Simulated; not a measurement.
Run report: Si3H8, molecular dynamics (part 1 of 5)

The run: molecular dynamics of Si3H8. Method and program: RKS PBE0-D4/STO-3G.

It belongs to a series of runs on one base structure; here: dynamics from the start. Figures and captions count atoms from 1; the log counts them from 0 in places.

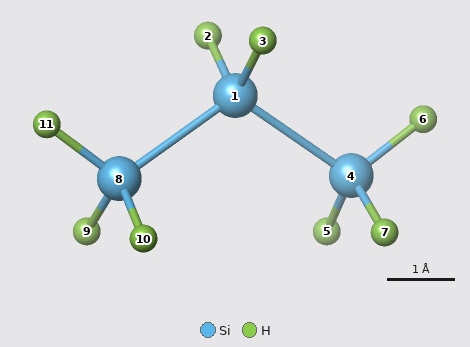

Fig. 1: The structure as given in the input (ball-and-stick view, seen at a tilt; atoms are numbered from 1 in the order of the input). Bond lengths as drawn: H–Si 1.44 to 1.45 Å and Si–Si 2.24 Å.

Input:
```yaml
crystal:
  periodic: [false, false, false]
  atoms:
    - { symbol: Si, position_ang: [-0.004461, 0.004101, -0.059571] }
    - { symbol: H, position_ang: [0.113322, -0.092096, 1.377374] }
    - { symbol: H, position_ang: [1.34328, 0.111132, -0.569894] }
    - { symbol: Si, position_ang: [-1.142113, 1.864441, -0.578944] }
    - { symbol: H, position_ang: [-2.496788, 1.802236, -0.082667] }
    - { symbol: H, position_ang: [-0.519488, 3.037917, -0.012947] }
    - { symbol: H, position_ang: [-1.211285, 2.049672, -2.009055] }
    - { symbol: Si, position_ang: [-0.945482, -1.868698, -0.854875] }
    - { symbol: H, position_ang: [-2.272054, -2.050618, -0.315552] }
    - { symbol: H, position_ang: [-1.063105, -1.820729, -2.293329] }
    - { symbol: H, position_ang: [-0.168226, -3.03726, -0.515339] }
basis:
  gaussian: { orbitals: STO-3G }
hamiltonian:
  xc: pbe0
  dispersion: d4
md:
  timestep: 0.25
  n_steps: 250
  ensemble: nvt_langevin
  temperature: 200.0
  initial_velocities: maxwell_boltzmann
  seed: 583373
  friction: 0.005
```

Run on 1 thread of Intel Xeon (Sapphire Rapids), 64 GiB of memory available, shared host.

Launched with:
```bash
dft run input.yaml --threads 1 --pin off --max-ram 2048MiB --backend cpu --events-out ev --progress --plain --runs-dir out
```

Output:
```
Engine: dft, x86_64-unknown-linux-gnu
Functional definition: PBE0
  parameter a = 0.25
  parameter kappa = 0.804
  parameter beta = 0.06672455060314922
  exchange = (1 - a)*pbe_x(kappa = kappa, mu = beta*pi^2/3) + a*exact_x
  correlation = pbe_c(beta = beta)
444 factors; integrals over basis functions are off by at most 8.9e-6 eV
mean field evaluation 1: about -23478.9632 eV, gradient 1.7e1 eV
mean field evaluation 2: about -23479.6579 eV, gradient 1.0e1 eV
mean field evaluation 4: about -23480.0539 eV, gradient 3.0e-1 eV
mean field evaluation 8: about -23480.0224 eV, gradient 1.3e-3 eV
mean field -23480.02243771 eV, -862.8749092551 hartree, gradient 3.1e-5 eV, S^2 0.000000; 0 other end points of the search recorded, 0 dependent functions left out
the calculation of the forces begins
reference -23480.02245470 eV, -862.8749098794 hartree; 25, 25 occupied and 10, 10 virtual orbitals, 444 factors
md step     0: t =     0.00 fs  T =   181.8 K  F+E_penalty+E_count = -23480.23231378 eV  E_kin = 0.258520 eV  (18 SCF iters)
these checks for a lower state are left out or cut short: starts, cluster_reference, orbital_swaps, neighbouring_geometries, increment
444 factors; integrals over basis functions are off by at most 9.0e-6 eV
mean field -23480.02162444 eV, -862.8748793678 hartree, gradient 4.9e-5 eV, S^2 0.000000; 0 other end points of the search recorded, 0 dependent functions left out
the calculation of the forces begins
reference -23480.02164144 eV, -862.8748799925 hartree; 25, 25 occupied and 10, 10 virtual orbitals, 444 factors
md step     1: t =     0.25 fs  T =   182.6 K  F+E_penalty+E_count = -23480.23142737 eV  E_kin = 0.259571 eV  (15 SCF iters)
[... from here on the SCF iterations and repeated set-up lines of each step are left out, up to the last step ...]
md step     2: t =     0.50 fs  T =   179.7 K  F+E_penalty+E_count = -23480.22906490 eV  E_kin = 0.255529 eV  (15 SCF iters)
md step     3: t =     0.75 fs  T =   179.0 K  F+E_penalty+E_count = -23480.22522179 eV  E_kin = 0.254451 eV  (14 SCF iters)
md step     4: t =     1.00 fs  T =   178.8 K  F+E_penalty+E_count = -23480.21995536 eV  E_kin = 0.254286 eV  (15 SCF iters)
md step     5: t =     1.25 fs  T =   173.6 K  F+E_penalty+E_count = -23480.21351133 eV  E_kin = 0.246791 eV  (15 SCF iters)
md step     6: t =     1.50 fs  T =   162.8 K  F+E_penalty+E_count = -23480.20612328 eV  E_kin = 0.231520 eV  (15 SCF iters)
md step     7: t =     1.75 fs  T =   155.3 K  F+E_penalty+E_count = -23480.19807356 eV  E_kin = 0.220850 eV  (14 SCF iters)
md step     8: t =     2.00 fs  T =   148.6 K  F+E_penalty+E_count = -23480.18964576 eV  E_kin = 0.211299 eV  (15 SCF iters)
md step     9: t =     2.25 fs  T =   140.7 K  F+E_penalty+E_count = -23480.18126110 eV  E_kin = 0.199995 eV  (14 SCF iters)
md step    10: t =     2.50 fs  T =   136.1 K  F+E_penalty+E_count = -23480.17322196 eV  E_kin = 0.193465 eV  (15 SCF iters)
md step    11: t =     2.75 fs  T =   131.3 K  F+E_penalty+E_count = -23480.16545095 eV  E_kin = 0.186681 eV  (14 SCF iters)
md step    12: t =     3.00 fs  T =   123.2 K  F+E_penalty+E_count = -23480.15814540 eV  E_kin = 0.175128 eV  (15 SCF iters)
md step    13: t =     3.25 fs  T =   119.8 K  F+E_penalty+E_count = -23480.15156841 eV  E_kin = 0.170374 eV  (15 SCF iters)
md step    14: t =     3.50 fs  T =   117.4 K  F+E_penalty+E_count = -23480.14572809 eV  E_kin = 0.166898 eV  (14 SCF iters)
md step    15: t =     3.75 fs  T =   110.2 K  F+E_penalty+E_count = -23480.14074378 eV  E_kin = 0.156748 eV  (14 SCF iters)
md step    16: t =     4.00 fs  T =   107.5 K  F+E_penalty+E_count = -23480.13677404 eV  E_kin = 0.152779 eV  (15 SCF iters)
md step    17: t =     4.25 fs  T =   102.2 K  F+E_penalty+E_count = -23480.13363168 eV  E_kin = 0.145250 eV  (15 SCF iters)
md step    18: t =     4.50 fs  T =   100.2 K  F+E_penalty+E_count = -23480.13126344 eV  E_kin = 0.142530 eV  (15 SCF iters)
md step    19: t =     4.75 fs  T =   100.4 K  F+E_penalty+E_count = -23480.12959922 eV  E_kin = 0.142776 eV  (15 SCF iters)
md step    20: t =     5.00 fs  T =    95.8 K  F+E_penalty+E_count = -23480.12825897 eV  E_kin = 0.136240 eV  (15 SCF iters)
md step    21: t =     5.25 fs  T =   101.6 K  F+E_penalty+E_count = -23480.12706143 eV  E_kin = 0.144401 eV  (15 SCF iters)
md step    22: t =     5.50 fs  T =    98.5 K  F+E_penalty+E_count = -23480.12580099 eV  E_kin = 0.140068 eV  (15 SCF iters)
md step    23: t =     5.75 fs  T =    97.4 K  F+E_penalty+E_count = -23480.12414833 eV  E_kin = 0.138544 eV  (14 SCF iters)
md step    24: t =     6.00 fs  T =    95.7 K  F+E_penalty+E_count = -23480.12178839 eV  E_kin = 0.136006 eV  (20 SCF iters)
md step    25: t =     6.25 fs  T =    92.0 K  F+E_penalty+E_count = -23480.11871712 eV  E_kin = 0.130845 eV  (15 SCF iters)
md step    26: t =     6.50 fs  T =    88.8 K  F+E_penalty+E_count = -23480.11490919 eV  E_kin = 0.126246 eV  (15 SCF iters)
md step    27: t =     6.75 fs  T =    84.7 K  F+E_penalty+E_count = -23480.11009107 eV  E_kin = 0.120430 eV  (15 SCF iters)
md step    28: t =     7.00 fs  T =    81.7 K  F+E_penalty+E_count = -23480.10430247 eV  E_kin = 0.116133 eV  (15 SCF iters)
md step    29: t =     7.25 fs  T =    79.0 K  F+E_penalty+E_count = -23480.09773714 eV  E_kin = 0.112323 eV  (15 SCF iters)
md step    30: t =     7.50 fs  T =    74.6 K  F+E_penalty+E_count = -23480.09065492 eV  E_kin = 0.106100 eV  (15 SCF iters)
md step    31: t =     7.75 fs  T =    68.3 K  F+E_penalty+E_count = -23480.08352177 eV  E_kin = 0.097144 eV  (15 SCF iters)
md step    32: t =     8.00 fs  T =    65.0 K  F+E_penalty+E_count = -23480.07684213 eV  E_kin = 0.092466 eV  (15 SCF iters)
md step    33: t =     8.25 fs  T =    61.4 K  F+E_penalty+E_count = -23480.07101031 eV  E_kin = 0.087295 eV  (14 SCF iters)
md step    34: t =     8.50 fs  T =    57.7 K  F+E_penalty+E_count = -23480.06626545 eV  E_kin = 0.082026 eV  (14 SCF iters)
md step    35: t =     8.75 fs  T =    54.1 K  F+E_penalty+E_count = -23480.06292731 eV  E_kin = 0.076972 eV  (15 SCF iters)
md step    36: t =     9.00 fs  T =    53.7 K  F+E_penalty+E_count = -23480.06117704 eV  E_kin = 0.076394 eV  (14 SCF iters)
md step    37: t =     9.25 fs  T =    52.9 K  F+E_penalty+E_count = -23480.06083709 eV  E_kin = 0.075264 eV  (15 SCF iters)
md step    38: t =     9.50 fs  T =    55.4 K  F+E_penalty+E_count = -23480.06164434 eV  E_kin = 0.078800 eV  (14 SCF iters)
md step    39: t =     9.75 fs  T =    56.9 K  F+E_penalty+E_count = -23480.06358015 eV  E_kin = 0.080936 eV  (15 SCF iters)
md step    40: t =    10.00 fs  T =    60.1 K  F+E_penalty+E_count = -23480.06666981 eV  E_kin = 0.085411 eV  (15 SCF iters)
md step    41: t =    10.25 fs  T =    64.7 K  F+E_penalty+E_count = -23480.07076059 eV  E_kin = 0.091989 eV  (15 SCF iters)
md step    42: t =    10.50 fs  T =    69.0 K  F+E_penalty+E_count = -23480.07565153 eV  E_kin = 0.098071 eV  (15 SCF iters)
md step    43: t =    10.75 fs  T =    75.4 K  F+E_penalty+E_count = -23480.08089347 eV  E_kin = 0.107153 eV  (15 SCF iters)
md step    44: t =    11.00 fs  T =    77.0 K  F+E_penalty+E_count = -23480.08606947 eV  E_kin = 0.109436 eV  (15 SCF iters)
md step    45: t =    11.25 fs  T =    80.3 K  F+E_penalty+E_count = -23480.09109611 eV  E_kin = 0.114225 eV  (15 SCF iters)
md step    46: t =    11.50 fs  T =    81.8 K  F+E_penalty+E_count = -23480.09584918 eV  E_kin = 0.116241 eV  (15 SCF iters)
md step    47: t =    11.75 fs  T =    82.1 K  F+E_penalty+E_count = -23480.10016166 eV  E_kin = 0.116774 eV  (15 SCF iters)
md step    48: t =    12.00 fs  T =    91.1 K  F+E_penalty+E_count = -23480.10402372 eV  E_kin = 0.129571 eV  (15 SCF iters)
md step    49: t =    12.25 fs  T =    95.7 K  F+E_penalty+E_count = -23480.10734512 eV  E_kin = 0.136057 eV  (15 SCF iters)
md step    50: t =    12.50 fs  T =    92.4 K  F+E_penalty+E_count = -23480.10988862 eV  E_kin = 0.131411 eV  (15 SCF iters)
md step    51: t =    12.75 fs  T =    95.6 K  F+E_penalty+E_count = -23480.11147756 eV  E_kin = 0.135905 eV  (20 SCF iters)
md step    52: t =    13.00 fs  T =    94.8 K  F+E_penalty+E_count = -23480.11201951 eV  E_kin = 0.134730 eV  (15 SCF iters)
md step    53: t =    13.25 fs  T =    92.2 K  F+E_penalty+E_count = -23480.11175586 eV  E_kin = 0.131147 eV  (15 SCF iters)
md step    54: t =    13.50 fs  T =    93.2 K  F+E_penalty+E_count = -23480.11098341 eV  E_kin = 0.132567 eV  (15 SCF iters)
md step    55: t =    13.75 fs  T =    93.9 K  F+E_penalty+E_count = -23480.10962926 eV  E_kin = 0.133551 eV  (15 SCF iters)
md step    56: t =    14.00 fs  T =    90.7 K  F+E_penalty+E_count = -23480.10782892 eV  E_kin = 0.128966 eV  (15 SCF iters)
md step    57: t =    14.25 fs  T =    89.2 K  F+E_penalty+E_count = -23480.10604021 eV  E_kin = 0.126805 eV  (15 SCF iters)
md step    58: t =    14.50 fs  T =    89.6 K  F+E_penalty+E_count = -23480.10448738 eV  E_kin = 0.127400 eV  (15 SCF iters)
md step    59: t =    14.75 fs  T =    91.7 K  F+E_penalty+E_count = -23480.10321344 eV  E_kin = 0.130364 eV  (15 SCF iters)
md step    60: t =    15.00 fs  T =    93.0 K  F+E_penalty+E_count = -23480.10231759 eV  E_kin = 0.132194 eV  (14 SCF iters)
md step    61: t =    15.25 fs  T =    92.3 K  F+E_penalty+E_count = -23480.10182379 eV  E_kin = 0.131188 eV  (15 SCF iters)
md step    62: t =    15.50 fs  T =    86.8 K  F+E_penalty+E_count = -23480.10173708 eV  E_kin = 0.123431 eV  (15 SCF iters)
md step    63: t =    15.75 fs  T =    85.0 K  F+E_penalty+E_count = -23480.10210797 eV  E_kin = 0.120895 eV  (15 SCF iters)
md step    64: t =    16.00 fs  T =    87.5 K  F+E_penalty+E_count = -23480.10290628 eV  E_kin = 0.124351 eV  (14 SCF iters)
md step    65: t =    16.25 fs  T =    90.3 K  F+E_penalty+E_count = -23480.10422323 eV  E_kin = 0.128433 eV  (15 SCF iters)
md step    66: t =    16.50 fs  T =    87.1 K  F+E_penalty+E_count = -23480.10599458 eV  E_kin = 0.123907 eV  (15 SCF iters)
md step    67: t =    16.75 fs  T =    86.2 K  F+E_penalty+E_count = -23480.10815108 eV  E_kin = 0.122567 eV  (15 SCF iters)
md step    68: t =    17.00 fs  T =    87.5 K  F+E_penalty+E_count = -23480.11047570 eV  E_kin = 0.124408 eV  (15 SCF iters)
md step    69: t =    17.25 fs  T =    84.5 K  F+E_penalty+E_count = -23480.11279451 eV  E_kin = 0.120096 eV  (15 SCF iters)
md step    70: t =    17.50 fs  T =    88.6 K  F+E_penalty+E_count = -23480.11496926 eV  E_kin = 0.125968 eV  (14 SCF iters)
md step    71: t =    17.75 fs  T =    87.8 K  F+E_penalty+E_count = -23480.11668916 eV  E_kin = 0.124814 eV  (15 SCF iters)
md step    72: t =    18.00 fs  T =    88.2 K  F+E_penalty+E_count = -23480.11787003 eV  E_kin = 0.125431 eV  (15 SCF iters)
md step    73: t =    18.25 fs  T =    92.2 K  F+E_penalty+E_count = -23480.11845313 eV  E_kin = 0.131076 eV  (15 SCF iters)
md step    74: t =    18.50 fs  T =    95.5 K  F+E_penalty+E_count = -23480.11858347 eV  E_kin = 0.135822 eV  (15 SCF iters)
md step    75: t =    18.75 fs  T =    91.6 K  F+E_penalty+E_count = -23480.11821923 eV  E_kin = 0.130245 eV  (14 SCF iters)
md step    76: t =    19.00 fs  T =    89.2 K  F+E_penalty+E_count = -23480.11737077 eV  E_kin = 0.126795 eV  (15 SCF iters)
md step    77: t =    19.25 fs  T =    92.3 K  F+E_penalty+E_count = -23480.11608834 eV  E_kin = 0.131272 eV  (15 SCF iters)
md step    78: t =    19.50 fs  T =    94.4 K  F+E_penalty+E_count = -23480.11427850 eV  E_kin = 0.134162 eV  (20 SCF iters)
md step    79: t =    19.75 fs  T =    88.9 K  F+E_penalty+E_count = -23480.11207357 eV  E_kin = 0.126447 eV  (15 SCF iters)
md step    80: t =    20.00 fs  T =    89.0 K  F+E_penalty+E_count = -23480.10954719 eV  E_kin = 0.126481 eV  (14 SCF iters)
md step    81: t =    20.25 fs  T =    82.5 K  F+E_penalty+E_count = -23480.10674725 eV  E_kin = 0.117312 eV  (15 SCF iters)
md step    82: t =    20.50 fs  T =    83.5 K  F+E_penalty+E_count = -23480.10398313 eV  E_kin = 0.118739 eV  (14 SCF iters)
md step    83: t =    20.75 fs  T =    78.8 K  F+E_penalty+E_count = -23480.10136085 eV  E_kin = 0.112009 eV  (15 SCF iters)
md step    84: t =    21.00 fs  T =    76.2 K  F+E_penalty+E_count = -23480.09895249 eV  E_kin = 0.108281 eV  (15 SCF iters)
md step    85: t =    21.25 fs  T =    76.3 K  F+E_penalty+E_count = -23480.09683768 eV  E_kin = 0.108449 eV  (14 SCF iters)
md step    86: t =    21.50 fs  T =    77.4 K  F+E_penalty+E_count = -23480.09505502 eV  E_kin = 0.109981 eV  (15 SCF iters)
md step    87: t =    21.75 fs  T =    78.5 K  F+E_penalty+E_count = -23480.09379758 eV  E_kin = 0.111613 eV  (15 SCF iters)
md step    88: t =    22.00 fs  T =    78.5 K  F+E_penalty+E_count = -23480.09334282 eV  E_kin = 0.111626 eV  (15 SCF iters)
md step    89: t =    22.25 fs  T =    78.0 K  F+E_penalty+E_count = -23480.09375346 eV  E_kin = 0.110955 eV  (15 SCF iters)
md step    90: t =    22.50 fs  T =    79.1 K  F+E_penalty+E_count = -23480.09473858 eV  E_kin = 0.112498 eV  (15 SCF iters)
md step    91: t =    22.75 fs  T =    82.3 K  F+E_penalty+E_count = -23480.09607529 eV  E_kin = 0.116988 eV  (15 SCF iters)
md step    92: t =    23.00 fs  T =    84.2 K  F+E_penalty+E_count = -23480.09782273 eV  E_kin = 0.119746 eV  (15 SCF iters)
md step    93: t =    23.25 fs  T =    84.4 K  F+E_penalty+E_count = -23480.10014532 eV  E_kin = 0.119942 eV  (15 SCF iters)
md step    94: t =    23.50 fs  T =    89.2 K  F+E_penalty+E_count = -23480.10306048 eV  E_kin = 0.126842 eV  (15 SCF iters)
md step    95: t =    23.75 fs  T =    92.4 K  F+E_penalty+E_count = -23480.10635512 eV  E_kin = 0.131438 eV  (15 SCF iters)
md step    96: t =    24.00 fs  T =    93.1 K  F+E_penalty+E_count = -23480.10991310 eV  E_kin = 0.132349 eV  (15 SCF iters)
md step    97: t =    24.25 fs  T =    91.2 K  F+E_penalty+E_count = -23480.11365434 eV  E_kin = 0.129635 eV  (15 SCF iters)
md step    98: t =    24.50 fs  T =    93.5 K  F+E_penalty+E_count = -23480.11729798 eV  E_kin = 0.132987 eV  (15 SCF iters)
md step    99: t =    24.75 fs  T =    96.8 K  F+E_penalty+E_count = -23480.12076062 eV  E_kin = 0.137694 eV  (15 SCF iters)
md step   100: t =    25.00 fs  T =   100.7 K  F+E_penalty+E_count = -23480.12402052 eV  E_kin = 0.143240 eV  (15 SCF iters)
md step   101: t =    25.25 fs  T =   100.8 K  F+E_penalty+E_count = -23480.12700045 eV  E_kin = 0.143329 eV  (15 SCF iters)
md step   102: t =    25.50 fs  T =   102.1 K  F+E_penalty+E_count = -23480.12960272 eV  E_kin = 0.145214 eV  (15 SCF iters)
md step   103: t =    25.75 fs  T =   103.5 K  F+E_penalty+E_count = -23480.13162381 eV  E_kin = 0.147190 eV  (15 SCF iters)
md step   104: t =    26.00 fs  T =   103.0 K  F+E_penalty+E_count = -23480.13300829 eV  E_kin = 0.146419 eV  (15 SCF iters)
md step   105: t =    26.25 fs  T =   105.7 K  F+E_penalty+E_count = -23480.13398699 eV  E_kin = 0.150333 eV  (19 SCF iters)
md step   106: t =    26.50 fs  T =   108.7 K  F+E_penalty+E_count = -23480.13481026 eV  E_kin = 0.154587 eV  (15 SCF iters)
md step   107: t =    26.75 fs  T =   113.1 K  F+E_penalty+E_count = -23480.13536628 eV  E_kin = 0.160791 eV  (14 SCF iters)
md step   108: t =    27.00 fs  T =   114.6 K  F+E_penalty+E_count = -23480.13550374 eV  E_kin = 0.162903 eV  (15 SCF iters)
md step   109: t =    27.25 fs  T =   114.2 K  F+E_penalty+E_count = -23480.13538975 eV  E_kin = 0.162321 eV  (15 SCF iters)
md step   110: t =    27.50 fs  T =   116.1 K  F+E_penalty+E_count = -23480.13519957 eV  E_kin = 0.165038 eV  (15 SCF iters)
md step   111: t =    27.75 fs  T =   116.1 K  F+E_penalty+E_count = -23480.13520087 eV  E_kin = 0.165110 eV  (15 SCF iters)
md step   112: t =    28.00 fs  T =   116.7 K  F+E_penalty+E_count = -23480.13559465 eV  E_kin = 0.166000 eV  (15 SCF iters)
md step   113: t =    28.25 fs  T =   115.3 K  F+E_penalty+E_count = -23480.13631891 eV  E_kin = 0.163919 eV  (14 SCF iters)
md step   114: t =    28.50 fs  T =   112.4 K  F+E_penalty+E_count = -23480.13747996 eV  E_kin = 0.159761 eV  (15 SCF iters)
md step   115: t =    28.75 fs  T =   109.5 K  F+E_penalty+E_count = -23480.13932363 eV  E_kin = 0.155667 eV  (15 SCF iters)
md step   116: t =    29.00 fs  T =   111.9 K  F+E_penalty+E_count = -23480.14177223 eV  E_kin = 0.159170 eV  (15 SCF iters)
md step   117: t =    29.25 fs  T =   114.2 K  F+E_penalty+E_count = -23480.14465314 eV  E_kin = 0.162413 eV  (15 SCF iters)
md step   118: t =    29.50 fs  T =   118.6 K  F+E_penalty+E_count = -23480.14789916 eV  E_kin = 0.168693 eV  (15 SCF iters)
md step   119: t =    29.75 fs  T =   119.9 K  F+E_penalty+E_count = -23480.15123087 eV  E_kin = 0.170457 eV  (15 SCF iters)
md step   120: t =    30.00 fs  T =   121.5 K  F+E_penalty+E_count = -23480.15434443 eV  E_kin = 0.172755 eV  (14 SCF iters)
md step   121: t =    30.25 fs  T =   124.0 K  F+E_penalty+E_count = -23480.15721049 eV  E_kin = 0.176380 eV  (15 SCF iters)
md step   122: t =    30.50 fs  T =   129.9 K  F+E_penalty+E_count = -23480.15992788 eV  E_kin = 0.184705 eV  (15 SCF iters)
md step   123: t =    30.75 fs  T =   135.6 K  F+E_penalty+E_count = -23480.16233861 eV  E_kin = 0.192814 eV  (15 SCF iters)
md step   124: t =    31.00 fs  T =   135.3 K  F+E_penalty+E_count = -23480.16398908 eV  E_kin = 0.192319 eV  (15 SCF iters)
md step   125: t =    31.25 fs  T =   135.2 K  F+E_penalty+E_count = -23480.16464444 eV  E_kin = 0.192266 eV  (15 SCF iters)
md step   126: t =    31.50 fs  T =   134.8 K  F+E_penalty+E_count = -23480.16437150 eV  E_kin = 0.191712 eV  (15 SCF iters)
md step   127: t =    31.75 fs  T =   137.1 K  F+E_penalty+E_count = -23480.16315394 eV  E_kin = 0.194988 eV  (15 SCF iters)
md step   128: t =    32.00 fs  T =   134.5 K  F+E_penalty+E_count = -23480.16096052 eV  E_kin = 0.191194 eV  (14 SCF iters)
md step   129: t =    32.25 fs  T =   136.3 K  F+E_penalty+E_count = -23480.15798105 eV  E_kin = 0.193734 eV  (15 SCF iters)
md step   130: t =    32.50 fs  T =   133.4 K  F+E_penalty+E_count = -23480.15425933 eV  E_kin = 0.189732 eV  (15 SCF iters)
md step   131: t =    32.75 fs  T =   132.8 K  F+E_penalty+E_count = -23480.14974647 eV  E_kin = 0.188763 eV  (20 SCF iters)
md step   132: t =    33.00 fs  T =   129.4 K  F+E_penalty+E_count = -23480.14455065 eV  E_kin = 0.184030 eV  (14 SCF iters)
md step   133: t =    33.25 fs  T =   122.2 K  F+E_penalty+E_count = -23480.13906398 eV  E_kin = 0.173682 eV  (15 SCF iters)
md step   134: t =    33.50 fs  T =   119.1 K  F+E_penalty+E_count = -23480.13357899 eV  E_kin = 0.169319 eV  (15 SCF iters)
md step   135: t =    33.75 fs  T =   116.3 K  F+E_penalty+E_count = -23480.12829758 eV  E_kin = 0.165428 eV  (15 SCF iters)
md step   136: t =    34.00 fs  T =   111.2 K  F+E_penalty+E_count = -23480.12348081 eV  E_kin = 0.158174 eV  (15 SCF iters)
md step   137: t =    34.25 fs  T =   108.3 K  F+E_penalty+E_count = -23480.11884277 eV  E_kin = 0.154026 eV  (15 SCF iters)
md step   138: t =    34.50 fs  T =    99.1 K  F+E_penalty+E_count = -23480.11444268 eV  E_kin = 0.140939 eV  (15 SCF iters)
md step   139: t =    34.75 fs  T =    93.7 K  F+E_penalty+E_count = -23480.11060969 eV  E_kin = 0.133220 eV  (15 SCF iters)
```

Run time: the PBE0-D4/STO-3G dynamics run behind this (11 atoms in its input) took 8.1 min of wall time on one thread of Intel Xeon Platinum 8488C (Sapphire Rapids). The machine was shared with other jobs. The program was a development build.
